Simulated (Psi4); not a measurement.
# [SiF3]− (SMILES F[Si-](F)F): M06-2X/aug-cc-pVDZ

Aim: the energy change on altering one bond length of [SiF3]− at M06-2X/aug-cc-pVDZ, from 2 runs. The job is set up through a Python script.

The results are computed with Psi4 1.11.

## (1) The molecule

[SiF3]−: 4 atoms, total charge -1, spin state singlet. SMILES: `F[Si-](F)F`. The coordinates come from a GFN2-xTB relaxation.

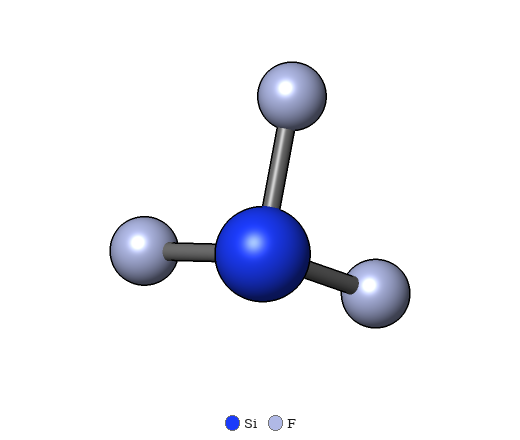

The structure, seen from a chosen angle (silicon blue, fluorine light blue).

## (2) A single-point energy at M06-2X/aug-cc-pVDZ

Contents of f3si.py:

```python
import psi4

psi4.set_memory(1600000000)
psi4.set_num_threads(1)
psi4.set_output_file('run.log', False)

mol = psi4.geometry("""
-1 1
Si    -0.004470     0.005770     0.685050
F      1.428310    -0.030960    -0.216950
F     -0.687310     1.250250    -0.242810
F     -0.736530    -1.225060    -0.225300
units angstrom
symmetry c1
no_reorient
no_com
""")

psi4.set_options({
    'basis': 'aug-cc-pVDZ',
    'puream': True,
    'e_convergence': 1e-09,
    'd_convergence': 1e-08,
    'scf_type': 'pk',
    'dft_radial_points': 99,
    'dft_spherical_points': 590,
})

e_tot = psi4.energy("M06-2X")
print(f'total energy {e_tot:.8f} hartree = {e_tot * 27.211386:.5f} eV')
for k, v in sorted(psi4.core.scalar_variables().items()):
    print(f'{k:45s} {v:18.10f}')
```

The run is started by

```
$ python f3si.py
```

run.log:

```text
[...]
  Running in c1 symmetry.
[...]
  Nuclear repulsion =  169.961163950126291
[...]
  Multiplicity = 1
[...]
  Nalpha       = 21
  Nbeta        = 21
[...]
    Number of basis functions: 96
[...]
   @RKS iter   1:  -589.02141734222403   -8.88834e-01   6.46069e-03 DIIS/ADIIS
[...]
   @RKS iter  10:  -589.16523414841004   -1.31877e-11   7.46962e-09 DIIS
[...]
    Orbital Energies [Eh]
    ---------------------
    Doubly Occupied:
       1A    -66.884743     2A    -25.025730     3A    -25.025376
       4A    -25.025071     5A     -5.397880     6A     -3.705789
       7A     -3.705774     8A     -3.702420     9A     -1.109702
      10A     -1.079966    11A     -1.079347    12A     -0.434421
      13A     -0.349767    14A     -0.349547    15A     -0.327131
      16A     -0.303239    17A     -0.303136    18A     -0.269794
      19A     -0.269514    20A     -0.261369    21A     -0.078692
[...]
  @RKS Final Energy:  -589.16523414841004
   => Energetics <=
    Nuclear Repulsion Energy =            169.9611639501262914
    One-Electron Energy =               -1168.2487987783927110
    Two-Electron Energy =                 434.1834954694377302
    DFT Exchange-Correlation Energy =     -25.0610947895814320
    Empirical Dispersion Energy =           0.0000000000000000
    VV10 Nonlocal Energy =                  0.0000000000000000
    Total Energy =                       -589.1652341484100361
[...]
 Multipole Moments:
 ------------------------------------------------------------------------------------
     Multipole            Electronic (a.u.)      Nuclear  (a.u.)        Total (a.u.)
 ------------------------------------------------------------------------------------
 L = 1.  Multiply by 2.5417464519 to convert [e a0] to [Debye]
 Dipole X            :          0.0496233           -0.0422354            0.0073880
 Dipole Y            :         -0.0547132            0.0545186           -0.0001946
 Dipole Z            :         -6.7717406            6.4726143           -0.2991262
 Magnitude           :                                                    0.2992175
[...]
```

The script printed:

```text
total energy -589.16523415 hartree = -16032.00260 eV
CURRENT ENERGY                                   -589.1652341484
CURRENT REFERENCE ENERGY                         -589.1652341484
DD SOLVATION ENERGY                                 0.0000000000
DFT FUNCTIONAL TOTAL ENERGY                      -589.1652341484
DFT TOTAL ENERGY                                 -589.1652341484
DFT VV10 ENERGY                                     0.0000000000
DFT XC ENERGY                                     -25.0610947896
GRID ELECTRONS ALPHA                               21.0000004272
GRID ELECTRONS BETA                                21.0000004272
GRID ELECTRONS TOTAL                               42.0000008543
NUCLEAR REPULSION ENERGY                          169.9611639501
ONE-ELECTRON ENERGY                             -1168.2487987784
PCM POLARIZATION ENERGY                             0.0000000000
PE ENERGY                                           0.0000000000
SCF ITERATION ENERGY                             -589.1652341484
SCF ITERATIONS                                     10.0000000000
SCF TOTAL ENERGY                                 -589.1652341484
TWO-ELECTRON ENERGY                               434.1834954694
XC GRID RADIAL POINTS                              99.0000000000
XC GRID SPHERICAL POINTS                          590.0000000000
XC GRID TOTAL POINTS                           228751.0000000000
```

Wall time 28 s (1 thread of Intel Xeon Platinum 8259CL at 2.50GHz (Skylake/Cascade Lake), shared host); peak memory 0.92 GiB.

## (3) The distorted shape: energy and gradient at M06-2X/aug-cc-pVDZ

Contents of f3si.xyz:

```xyz
4
F3Si
Si    -0.720867     0.024135     1.136054
F      1.428310    -0.030960    -0.216950
F     -1.403707     1.268615     0.208194
F     -1.452927    -1.206695     0.225704
```

Contents of job.py:

```python
import psi4

psi4.set_memory(1600000000)
psi4.set_num_threads(1)
psi4.set_output_file('psi4.out', False)

with open('f3si.xyz') as f:
    atoms = ''.join(f.readlines()[2:])
m = psi4.geometry('-1 1\n' + atoms + 'symmetry c1')

options = {'basis': 'aug-cc-pVDZ', 'reference': 'rks', 'puream': True, 'e_convergence': 1e-09, 'd_convergence': 1e-08, 'scf_type': 'pk', 'dft_radial_points': 99, 'dft_spherical_points': 590}
psi4.set_options(options)

result, w = psi4.gradient("m06-2x", molecule=m, return_wfn=True)
psi4.oeprop(w, "DIPOLE", "QUADRUPOLE", "MULLIKEN_CHARGES", title="M06-2X")
print('gradient / Eh bohr^-1')
print(result.np.round(6))
print(f'energy = {w.energy():.10f} Eh')
```

The run is started by

```
$ python job.py
```

psi4.out:

```text
[...]
  Running in c1 symmetry.
[...]
  Nuclear repulsion =  149.436926830919816
[...]
  Multiplicity = 1
[...]
  Nalpha       = 21
  Nbeta        = 21
[...]
    Number of basis functions: 96
[...]
   @RKS iter   1:  -588.89263499990807   -1.09694e+00   7.53490e-03 ADIIS/DIIS
[...]
   @RKS iter  13:  -589.09613689086916   -2.16005e-12   2.35750e-09 DIIS
[...]
    Orbital Energies [Eh]
    ---------------------
    Doubly Occupied:
       1A    -66.949096     2A    -25.074787     3A    -25.074482
       4A    -24.918446     5A     -5.460288     6A     -3.767124
       7A     -3.766455     8A     -3.763962     9A     -1.145328
      10A     -1.124681    11A     -0.934637    12A     -0.462116
      13A     -0.384912    14A     -0.360700    15A     -0.352776
      16A     -0.326380    17A     -0.311038    18A     -0.200169
      19A     -0.163948    20A     -0.163600    21A     -0.135904
[...]
  @RKS Final Energy:  -589.09613689086916
   => Energetics <=
    Nuclear Repulsion Energy =            149.4369268309198162
    One-Electron Energy =               -1126.8057333464453222
    Two-Electron Energy =                 413.2762103477600135
    DFT Exchange-Correlation Energy =     -25.0035407231037112
    Empirical Dispersion Energy =           0.0000000000000000
    VV10 Nonlocal Energy =                  0.0000000000000000
    Total Energy =                       -589.0961368908692748
[...]
  -Total Gradient:
     Atom            X                  Y                   Z
    ------   -----------------  -----------------  -----------------
       1       -0.024425110194     0.001165948486     0.039219269859
       2        0.033225383947    -0.000888990510    -0.022676891344
       3       -0.004225644948     0.004437128880    -0.008185272830
       4       -0.004546531475    -0.004709444622    -0.008384715686
[...]
 Multipole Moments:
 ------------------------------------------------------------------------------------
     Multipole            Electronic (a.u.)      Nuclear  (a.u.)        Total (a.u.)
 ------------------------------------------------------------------------------------
 L = 1.  Multiply by 2.5417464519 to convert [e a0] to [Debye]
 Dipole X            :         -1.5670742           -0.2316439           -1.7987182
 Dipole Y            :          0.0342035            0.0130747            0.0472782
 Dipole Z            :          0.0364836            1.0067391            1.0432228
 Magnitude           :                                                    2.0798885
 L = 2.  Multiply by 1.3450342976 to convert [e a0^2] to [Debye ang]
 Quadrupole XX       :       -211.0008027          176.8587289          -34.1420738
 Quadrupole XY       :          2.1393504           -1.9434902            0.1958601
[...]
  Mulliken Charges: (a.u.)
   Center  Symbol    Alpha    Beta     Spin     Total
       1    SI     6.53092  6.53092  0.00000  0.93817
       2     F     4.90100  4.90100  0.00000 -0.80199
       3     F     4.78399  4.78399  0.00000 -0.56798
       4     F     4.78410  4.78410  0.00000 -0.56820
   Total alpha = 21.00000, Total beta = 21.00000, Total charge = -1.00000
```

On the terminal:

```text
gradient / Eh bohr^-1
[[-0.024425  0.001166  0.039219]
 [ 0.033225 -0.000889 -0.022677]
 [-0.004226  0.004437 -0.008185]
 [-0.004547 -0.004709 -0.008385]]
energy = -589.0961368909 Eh
```

Run time: 48 s. Hardware: 1 thread of Intel Xeon Platinum 8259CL at 2.50GHz (Skylake/Cascade Lake), shared host; peak memory 0.91 GiB.

## (4) Results

At M06-2X/aug-cc-pVDZ:

| quantity | value |
| --- | --- |
| first shape: total energy | -589.16523 Eh |
| first shape: HOMO energy | -2.14 eV |
| first shape: LUMO energy | 4.03 eV |
| first shape: HOMO–LUMO gap (to an unbound level, set by the basis) | 6.17 eV |
| distorted shape: total energy | -589.09614 Eh |
| distorted shape: HOMO energy | -3.70 eV |
| distorted shape: LUMO energy | 3.50 eV |
| distorted shape: HOMO–LUMO gap (to an unbound level, set by the basis) | 7.20 eV |
| distorted shape: largest force on an atom | 2.377 eV/Å |
| energy change with the Si1–F2 bond stretched from 1.693 to 2.540 Å | 1.880 eV |

In words: With the Si1–F2 bond stretched from 1.693 to 2.540 Å the energy rises by 1.88 eV (43 kcal/mol). The first shape isn't relaxed at this level, so the change isn't measured from a minimum. Mulliken charges (distorted shape) run from -0.80 on F2 to +0.94 on Si1; in a basis this large or diffuse they mean little.
